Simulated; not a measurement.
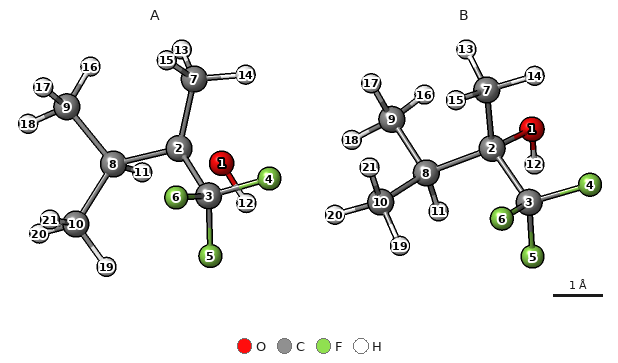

Two geometries of C$_{6}$H$_{11}$F$_{3}$O (started from a transition state, displaced along its imaginary mode), drawn at one scale. One is the start of a relaxation, the other its converged end. Style: ball-and-stick. Shown at a tilt.

Computed with RKS PBE0-D4/def2-TZVP. Set-up: force threshold 0.005 eV/Å; at most 200 steps.

**Which of the two is the end point?**

Structure B is the relaxed one. The largest move after the best rigid fit is that of H21, 1.15 Å. By element the largest moves are H 1.15 Å, C 0.76 Å, O 0.74 Å, F 0.71 Å. Some distances before and after: O1–C2 1.721 → 1.413 Å, C8–H11 1.018 → 1.098 Å, C2–C8 1.523 → 1.546 Å, C2–C3 1.519 → 1.540 Å. New bonds form: O1–C2 (1.72 → 1.41 Å). Among the angles between lasting bonds that change: C2–C8–H11 80.7° → 105.2°, C3–C2–C8 119.1° → 111.6°, C10–C8–H11 113.9° → 107.4°. After 18 accepted moves (20 points after the start) the energy has fallen by 52.0 kcal/mol. Largest force component: 3.6 eV/Å at the start, 0.004 eV/Å at the end. The line search rejected the trial steps at points 6, 13 of the run, counted from 0.

Cost: the PBE0-D4/def2-TZVP run behind this (21 atoms in its input) needed 2.1 min of wall time on one NVIDIA H100 GPU, with 4 threads (processor not recorded). The GPU was shared, and the program was a development build.
